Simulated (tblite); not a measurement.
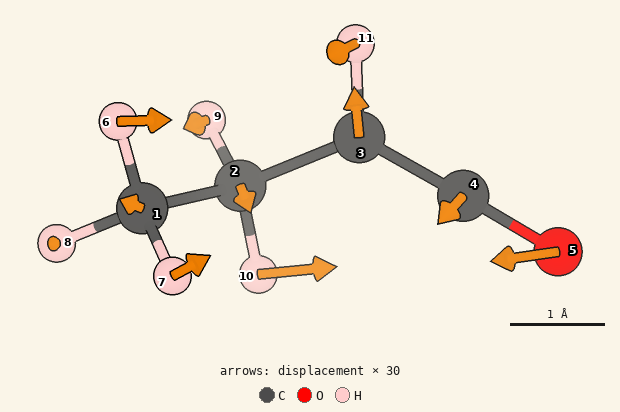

A relaxation of C₄H₆O. The starting structure is drawn; orange arrows show the displacements, 30 times their true length. The two geometries are superimposed by the best rigid fit.

A ball-and-stick model, seen at a tilt.

Method: GFN2-xTB geometry optimisation, gas phase in tblite 0.8.0. 

**What did the optimiser do to the structure, and how much energy did it gain?**

The atom that moves furthest after the best rigid fit is H10 (0.030 Å). By element the largest moves are H 0.030 Å, O 0.027 Å, C 0.019 Å. Near-neighbour distances that change, for instance: C4–O5 1.183 → 1.166 Å, C1–H6 1.102 → 1.088 Å, C1–C2 1.514 → 1.527 Å, C3–H11 1.089 → 1.077 Å. The energy falls by 0.82 kcal/mol in 23 geometry steps.

Timing: the GFN2-xTB geometry optimisation behind this (11 atoms in its input) took 0.06 s of wall time on one thread of Arm Neoverse V2, with a peak memory of 0.18 GiB. The host was shared with other jobs.
